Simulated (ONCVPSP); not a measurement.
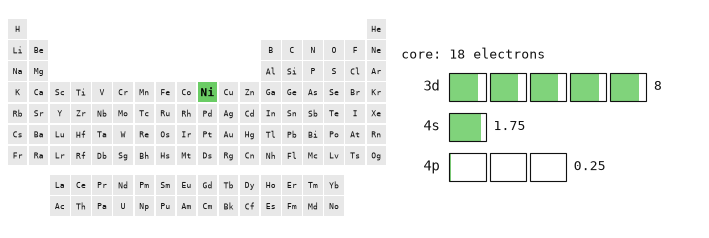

Left, the place of nickel in the periodic table; right, the valence shells of the reference configuration: a box for each of the 2l + 1 orbitals, shaded by the share of the shell that is filled, with the electron count at the right.

# Pseudopotential generation for Ni (part 1 of 2)

System: nickel (Ni, Z = 28), core [Ar], reference valence 3d8 4s1.75 4p0.25, valence charge 10.
Method: ONCV potential, LDA (Perdew-Wang 92), fully relativistic, made with ONCVPSP 4.0.1.

**Input**
```
# ATOM AND REFERENCE CONFIGURATION
# atsym  z   nc   nv     iexc    psfile
  Ni 28.00    5    3  -001012      upf
#
#   n    l    f
    1    0    2.00
    2    0    2.00
    2    1    6.00
    3    0    2.00
    3    1    6.00
    3    2    8.00
    4    0    1.75
    4    1    0.25
#
# PSEUDOPOTENTIAL AND OPTIMIZATION
# lmax
    2
#
#   l,   rc,      ep,       ncon, nbas, qcut
    0    1.90    0.00    4    7    3.80
    1    2.85    0.00    3    7    2.70
    2    0.80    0.00    3    7   12.00
#
# LOCAL POTENTIAL
# lloc, lpopt,  rc(5),   dvloc0
    4    5    0.55    0.50
#
# VANDERBILT-KLEINMAN-BYLANDER PROJECTORs
# l, nproj, debl
    0    1    0.60
    1    3    1.50
    2    3    1.10
#
# MODEL CORE CHARGE
# icmod, fcfact, rcfact
    1    0.35    0.00
#
# LOG DERIVATIVE ANALYSIS
# epsh1, epsh2, depsh
   -2.00    5.00    0.02
#
# OUTPUT GRID
# rlmax, drl
    6.00    0.01
#
# TEST CONFIGURATIONS
# ncnf
    4
# nvcnf
#   n    l    f
    3
    3    2    8.00
    4    0    2.00
    4    1    0.00
#
    3
    3    2    8.00
    4    0    1.00
    4    1    0.00
#
    3
    3    2    8.00
    4    0    0.00
    4    1    0.00
#
    3
    3    2    6.00
    4    0    0.00
    4    1    0.00
#
```

Command:
```bash
oncvpspr.x < Ni.dat > Ni.out
```

**Output (extracts)**
```
ONCVPSP  (Optimized Norm-Conservinng Vanderbilt PSeudopotential)
relativistic version 4.0.1

#   n    l    f        energy (Ha)
    1    0    2.00    -3.0111136D+02
    2    0    2.00    -3.6014941D+01
    2    1    6.00    -3.0818458D+01    -3.1459445D+01
    3    0    2.00    -4.0791692D+00
    3    1    6.00    -2.6106998D+00    -2.6923051D+00
    3    2    8.00    -3.5130519D-01    -3.6015866D-01
    4    0    1.75    -2.2797833D-01
    4    1    0.25    -5.8485010D-02    -6.0660259D-02

Reference configufation results
  iterations    35
  all-electron total energy (Ha)   -1.51805989D+03

Begin loop to  construct optimized pseudo wave functions
and semi-local pseudopoentials for all angular momenta

Calculating optimized projector #   1

 for l=   0

    Fraction of norm inside rc  0.216415
    Optimizing pswf for qcut=   3.79 a_B^-1,  ecut=   7.18 Ha
    Residual kinetic energy error=  8.32D-05 Ha

    Energy error per electron        Cutoff
         Ha          eV             Ha
         0.01000     0.27211        3.48
         0.00100     0.02721        5.41
         0.00010     0.00272        7.21
         0.00001     0.00027       18.19

   Wellstate for l =  1  n =  6 kap= -2
     eigenvalue =   1.4415
     asymptotic potential =   1.9415
     half-point radius =  5.2691

   Wellstate for l =  1  n =  7 kap= -2
     eigenvalue =   2.9415
     asymptotic potential =   3.4415
     half-point radius =  4.8838

Calculating optimized projector #   1

 for l=   1

    Fraction of norm inside rc  0.258633
    Optimizing pswf for qcut=   2.70 a_B^-1,  ecut=   3.64 Ha
    Residual kinetic energy error=  3.51D-05 Ha

    Energy error per electron        Cutoff
         Ha          eV             Ha
         0.01000     0.27211        0.81
         0.00100     0.02721        1.40
         0.00010     0.00272        2.00
         0.00001     0.00027       12.20

Calculating optimized projector #   2

 for l=   1

    Fraction of norm inside rc  0.185679
    Optimizing pswf for qcut=   2.70 a_B^-1,  ecut=   3.64 Ha
    Residual kinetic energy error=  6.47D-03 Ha

    Energy error per electron        Cutoff
         Ha          eV             Ha
         0.01000     0.27211        3.03
         0.00100     0.02721        5.85
         0.00010     0.00272       23.49
         0.00001     0.00027       33.65

Calculating optimized projector #   3

 for l=   1

    Fraction of norm inside rc  0.207277
    Optimizing pswf for qcut=   2.70 a_B^-1,  ecut=   3.64 Ha
    Residual kinetic energy error=  7.32D-02 Ha

    Energy error per electron        Cutoff
         Ha          eV             Ha
         0.01000     0.27211        5.80
         0.00100     0.02721        9.54
         0.00010     0.00272       23.17
         0.00001     0.00027       45.50

   Wellstate for l =  1  n =  6 kap=  1
     eigenvalue =   1.4393

   Wellstate for l =  1  n =  7 kap=  1
     eigenvalue =   2.9358

Calculating optimized projector #   1

 for l=   1

    Fraction of norm inside rc  0.270025
    Optimizing pswf for qcut=   2.70 a_B^-1,  ecut=   3.64 Ha
    Residual kinetic energy error=  3.15D-05 Ha

    Energy error per electron        Cutoff
         Ha          eV             Ha
         0.01000     0.27211        0.85
         0.00100     0.02721        1.44
         0.00010     0.00272        2.18
         0.00001     0.00027       11.77

Calculating optimized projector #   2

 for l=   1

    Fraction of norm inside rc  0.187119
    Optimizing pswf for qcut=   2.70 a_B^-1,  ecut=   3.64 Ha
    Residual kinetic energy error=  5.97D-03 Ha

    Energy error per electron        Cutoff
         Ha          eV             Ha
         0.01000     0.27211        2.99
         0.00100     0.02721        5.71
         0.00010     0.00272       23.39
         0.00001     0.00027       33.62

Calculating optimized projector #   3

 for l=   1

    Fraction of norm inside rc  0.208943
    Optimizing pswf for qcut=   2.70 a_B^-1,  ecut=   3.64 Ha
    Residual kinetic energy error=  7.62D-02 Ha

    Energy error per electron        Cutoff
         Ha          eV             Ha
         0.01000     0.27211        5.78
         0.00100     0.02721        9.41
         0.00010     0.00272       21.97
         0.00001     0.00027       44.23

   Wellstate for l =  2  n =  4 kap= -3
     eigenvalue =   0.7487
     asymptotic potential =   1.2487
     half-point radius =  3.5526

   Wellstate for l =  2  n =  5 kap= -3
     eigenvalue =   1.8487
     asymptotic potential =   2.3487
     half-point radius =  3.6614

Calculating optimized projector #   1

 for l=   2

    Fraction of norm inside rc  0.447407
    Optimizing pswf for qcut=  12.00 a_B^-1,  ecut=  71.95 Ha
    Residual kinetic energy error=  1.45D-02 Ha

    Energy error per electron        Cutoff
         Ha          eV             Ha
         0.01000     0.27211       77.12
         0.00100     0.02721      291.54

Calculating optimized projector #   2

 for l=   2

    Fraction of norm inside rc  0.067856
    Optimizing pswf for qcut=  12.00 a_B^-1,  ecut=  71.95 Ha
    Residual kinetic energy error=  3.08D-03 Ha

    Energy error per electron        Cutoff
         Ha          eV             Ha
         0.01000     0.27211       62.71
         0.00100     0.02721       87.11
         0.00010     0.00272      378.79
         0.00001     0.00027      673.64

Calculating optimized projector #   3

 for l=   2

    Fraction of norm inside rc  0.050026
    Optimizing pswf for qcut=  12.00 a_B^-1,  ecut=  71.95 Ha
    Residual kinetic energy error=  3.64D-03 Ha

    Energy error per electron        Cutoff
         Ha          eV             Ha
         0.01000     0.27211       63.97
         0.00100     0.02721       83.80
         0.00010     0.00272      352.86
         0.00001     0.00027      650.33

   Wellstate for l =  2  n =  4 kap=  2
     eigenvalue =   0.7398

   Wellstate for l =  2  n =  5 kap=  2
     eigenvalue =   1.8471

Calculating optimized projector #   1

 for l=   2

    Fraction of norm inside rc  0.451890
    Optimizing pswf for qcut=  12.00 a_B^-1,  ecut=  71.95 Ha
    Residual kinetic energy error=  1.49D-02 Ha

    Energy error per electron        Cutoff
         Ha          eV             Ha
         0.01000     0.27211       77.45
         0.00100     0.02721      292.41

Calculating optimized projector #   2

 for l=   2

    Fraction of norm inside rc  0.067392
    Optimizing pswf for qcut=  12.00 a_B^-1,  ecut=  71.95 Ha
    Residual kinetic energy error=  3.11D-03 Ha

    Energy error per electron        Cutoff
         Ha          eV             Ha
         0.01000     0.27211       62.79
         0.00100     0.02721       87.79
         0.00010     0.00272      379.08
         0.00001     0.00027      674.37

Calculating optimized projector #   3

 for l=   2

    Fraction of norm inside rc  0.049837
    Optimizing pswf for qcut=  12.00 a_B^-1,  ecut=  71.95 Ha
    Residual kinetic energy error=  3.70D-03 Ha

    Energy error per electron        Cutoff
         Ha          eV             Ha
         0.01000     0.27211       64.09
         0.00100     0.02721       83.97
         0.00010     0.00272      352.62
         0.00001     0.00027      650.80

Construct Vanderbilt / Kleinmman-Bylander projectors

B matrix Hermiticity error, ll=  1  kap= -2
   1   2   -3.4560D-05
   1   3    3.8146D-05
   2   3    6.9573D-05

  Orthonormal projector coefficients  8.5492E+00  1.3620E+00  3.5520E-01

B matrix Hermiticity error, ll=  1  kap=  1
   1   2   -3.5012D-05
   1   3    3.8630D-05
   2   3    7.0121D-05

  Orthonormal projector coefficients  8.6102E+00  1.3648E+00  3.5139E-01

B matrix Hermiticity error, ll=  2  kap= -3
   1   2    1.2623D-04
   1   3   -2.3328D-04
   2   3    4.9451D-05

  Orthonormal projector coefficients -2.7980E+02 -2.3984E+01 -8.6835E+00

B matrix Hermiticity error, ll=  2  kap=  2
   1   2    1.2755D-04
   1   3   -2.3533D-04
   2   3    4.9344D-05

  Orthonormal projector coefficients -2.7981E+02 -2.3993E+01 -8.6939E+00

 Orthonormal scalar projector coefficients, l =  1
  8.5693E+00  1.3629E+00  3.5398E-01  1.8206E-04  1.5371E-05  5.9799E-07

 Orthonormal spin-orbit projector coefficients, l =  1
 -8.6222E-02  3.5873E-02  1.6142E-02 -7.8721E-03  2.2103E-03 -6.3711E-05

 Orthonormal scalar projector coefficients, l =  2
 -2.7980E+02 -2.3988E+01 -8.6876E+00 -8.2430E-05 -1.3551E-05 -6.8798E-06

 Orthonormal spin-orbit projector coefficients, l =  2
  8.5776E-02 -7.6901E-02  2.3611E-02 -2.0891E-02 -6.4071E-03  6.3689E-03

Model core correction analysis
  based on d2Exc/dn_idn_j

d2excae - all-electron derivatives

   -2.231805D-02   -5.389183D-03   -2.011308D-03
   -5.388672D-03   -1.567485D-02   -7.527326D-03
   -2.011244D-03   -7.528698D-03   -3.867767D-03

d2excps - pseudofunction derivatives with no core correction

   -4.763063D-02   -7.411419D-03   -2.732796D-03
   -7.410450D-03   -1.956412D-02   -9.093510D-03
   -2.732738D-03   -9.096141D-03   -4.529825D-03

rms 2nd derivative error    8.630819E-03

Polynomial model core charge

d2excps - pseudofunction derivatives with core correction

   -3.572144D-02   -6.394661D-03   -2.403110D-03
   -6.393696D-03   -1.874926D-02   -8.812932D-03
   -2.403013D-03   -8.815415D-03   -4.429083D-03

rms 2nd derivative error    4.655396E-03

Pseudoatom total energy  -38.664246

Diagnostic tests using Vanderbilt-Kleinman-Bylander pseudopotentials
  relativistic with J = L +/- 1/2 projectors

   l  kap   rcore       rmatch      e in        delta e    norm test   slope test

   0  -1   1.9006610   1.9583692  -0.2279783  -0.0000004   1.0000010   0.9999937

   1  -2   2.8547452   2.9414215  -0.0584850   0.0000075   1.0000576   0.9990415
   1   1   2.8547452   2.9414215  -0.0606603   0.0000080   1.0000568   0.9987335
   1  -2   2.8547452   2.9414215   1.4415150   0.0000799   1.0000449   1.0000449
   1   1   2.8547452   2.9414215   1.4358459   0.0000821   1.0000463   1.0000463
   1  -2   2.8547452   2.9414215   2.9415150   0.0001423   1.0002027   1.0002027
   1   1   2.8547452   2.9414215   2.9349726   0.0001344   1.0002055   1.0002055

   2  -3   0.8031477   0.8275330  -0.3513052  -0.0005432   1.0000225   0.9989655
   2   2   0.8031477   0.8275330  -0.3601587  -0.0003497   1.0000747   0.9987206
   2  -3   0.8031477   0.8275330   0.7486948  -0.0010217   1.0002813   1.0002813
   2   2   0.8031477   0.8275330   0.7471162  -0.0009940   1.0002873   1.0002873
   2  -3   0.8031477   0.8275330   1.8486948  -0.0007956   1.0002746   1.0002746
   2   2   0.8031477   0.8275330   1.8473106  -0.0007770   1.0002793   1.0002793

Diagnostic tests using Vanderbilt-Kleinman-Bylander pseudopotentials
  relativistic with scalar and spin-orbit non-local projectors

   l  kap   rcore       rmatch      e in        delta e    norm test   slope test

   0  -1   1.9006610   1.9583692  -0.2279783  -0.0000004   1.0000010   0.9999937

   1  -2   2.8547452   2.9414215  -0.0584850   0.0000055   1.0000464   0.9992912
   1   1   2.8547452   2.9414215  -0.0606603   0.0000051   1.0000417   0.9992264
   1  -2   2.8547452   2.9414215   1.4415150   0.0000767   1.0000477   1.0000477
   1   1   2.8547452   2.9414215   1.4358459   0.0000786   1.0000496   1.0000496
   1  -2   2.8547452   2.9414215   2.9415150   0.0001222   1.0002116   1.0002116
   1   1   2.8547452   2.9414215   2.9349726   0.0001120   1.0002148   1.0002148

   2  -3   0.8031477   0.8275330  -0.3513052  -0.0005372   1.0000236   0.9989805
   2   2   0.8031477   0.8275330  -0.3601587  -0.0003437   1.0000757   0.9987353
   2  -3   0.8031477   0.8275330   0.7486948  -0.0010069   1.0002803   1.0002803
   2   2   0.8031477   0.8275330   0.7471162  -0.0009791   1.0002862   1.0002862
   2  -3   0.8031477   0.8275330   1.8486948  -0.0007783   1.0002734   1.0002734
   2   2   0.8031477   0.8275330   1.8473106  -0.0007595   1.0002781   1.0002781

Ghost test for J = L + 1/2

 Testing for bound ghosts
   n   l    E NL Schr. Eq   E Basis Diag.   E Cutoff

       0                      -20.491851     34.40  WARNING - GHOST(-)
   1   0       -0.227979       -0.213682     34.40

       1                       -1.667401     36.91  WARNING - GHOST(-)
   2   1       -0.058478       -0.050810     36.91

       2                       -5.264790    532.86  WARNING - GHOST(-)
   3   2       -0.351848       -0.286657    532.86

 Testing for highly-localized positive-energy ghosts
       l    <radius>/rc     E Basis Diag.   E Cutoff

       0        0.779271        0.957536     34.40  WARNING - GHOST(+)

Ghost test for J = L - 1/2

 Testing for bound ghosts
   n   l    E NL Schr. Eq   E Basis Diag.   E Cutoff

       0                      -20.491851     34.40  WARNING - GHOST(-)
   1   0       -0.227979       -0.213682     34.40

       1                       -1.573303     36.91  WARNING - GHOST(-)
   2   1       -0.060652       -0.053437     36.91

       2                       -5.135997    532.86  WARNING - GHOST(-)
   3   2       -0.360508       -0.296781    532.86

 Testing for highly-localized positive-energy ghosts
       l    <radius>/rc     E Basis Diag.   E Cutoff

       0        0.779271        0.957536     34.40  WARNING - GHOST(+)

Test configuration 0
```

(Continued in part 2.) Outcome of the run: generated, with a ghost state.

The ONCVPSP run behind this took 6.2 s of wall time on one thread (processor not recorded).
